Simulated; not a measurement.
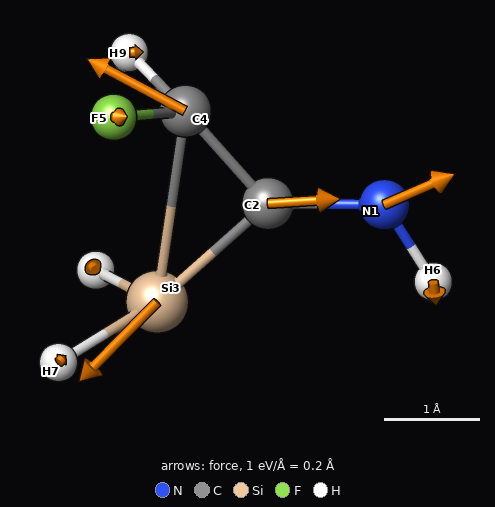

Starting geometry of C$_{2}$H$_{4}$FNSi (coarse preliminary run) with the computed forces as orange arrows. Style: ball-and-stick. Shown at a tilt.

The start comes from a force field.

The calculation used RKS PBE-D4/def2-SVP.

The input:
```yaml
crystal:
  periodic: [false, false, false]
  atoms:
    - {symbol: N, position_ang: [-0.408500, 1.247600, -1.403200]}
    - {symbol: C, position_ang: [-0.198000, 0.442600, -0.490400]}
    - {symbol: Si, position_ang: [0.922100, -0.775300, -0.167700]}
    - {symbol: C, position_ang: [-0.893100, 0.311400, 0.670500]}
    - {symbol: F, position_ang: [-0.482100, 0.827900, 1.862400]}
    - {symbol: H, position_ang: [0.218300, 1.266200, -2.186200]}
    - {symbol: H, position_ang: [1.910500, -0.596800, 0.998700]}
    - {symbol: H, position_ang: [0.513700, -2.167800, -0.225500]}
    - {symbol: H, position_ang: [-1.494500, -0.602100, 0.924400]}
basis:
  gaussian: {orbitals: def2-SVP}
hamiltonian: {xc: pbe, dispersion: d4}
relax: {f_tol: 0.03, max_steps: 200}
```

Run as
```bash
dft run in.yaml --threads 2 --pin off --events-out ev --progress --plain --max-ram 4352MiB
```

Question: What follows when this structure is relaxed?

Answer: It isn't relaxed: the largest force vector, on Si3, is 6.13 eV/Å. The final displacements have little in common with the starting forces (cosine between the two patterns 0.24). After 11 accepted moves (12 points after the start) the energy has fallen by 202.8 kJ/mol. The largest force component goes from 4.9 to 0.012 eV/Å. The line search rejected the trial step at point 11 of the run, counted from 0. The atom that moves furthest after the best rigid fit is H7 (0.64 Å). Largest moves by element: H 0.64 Å, Si 0.40 Å, F 0.39 Å, N 0.31 Å, C 0.30 Å. Among the contacts that change: Si3–C4 2.276 → 1.935 Å, C2–Si3 1.686 → 1.912 Å, C2–C4 1.359 → 1.479 Å, Si3–H8 1.452 → 1.501 Å. Bond angles that change, for instance: Si3–C2–C4 96.1° → 68.2°, Si3–C4–F5 105.2° → 131.9°, C4–Si3–H7 100.2° → 120.7°. Cost: 19 s on 2 threads of Intel Xeon 6975P-C, on a shared host.
